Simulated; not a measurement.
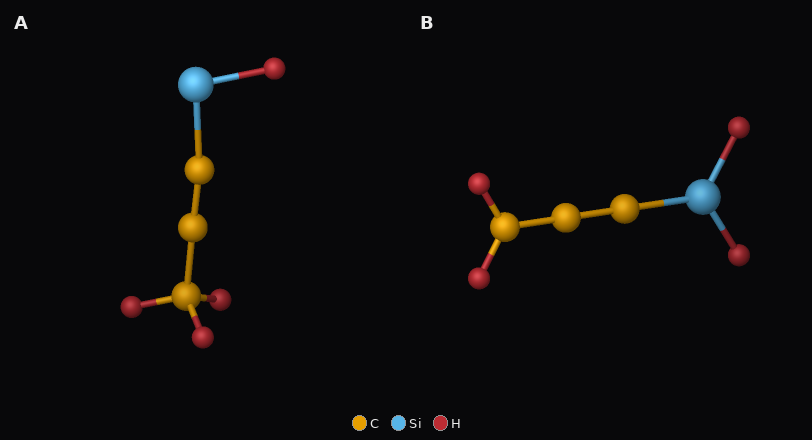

2 stationary structures of one formula. Geometries: PBE0-D4/def2-TZVP. Electronic energies: ωB97M-V/def2-TZVPP, without zero-point energy. No frequency run is at hand to confirm each as a minimum. Each is one conformer, not always the lowest.

**Rank them by energy, lowest first.**

A is lowest; B lies 0.445 eV above it.

Time and hardware: two timed runs behind this (wB97M-V/def2-TZVPP; inputs of 8 atoms) needed 8 s of wall time each, on 2 threads of Arm Neoverse V1. The hosts were shared with other jobs. The program was a development build.
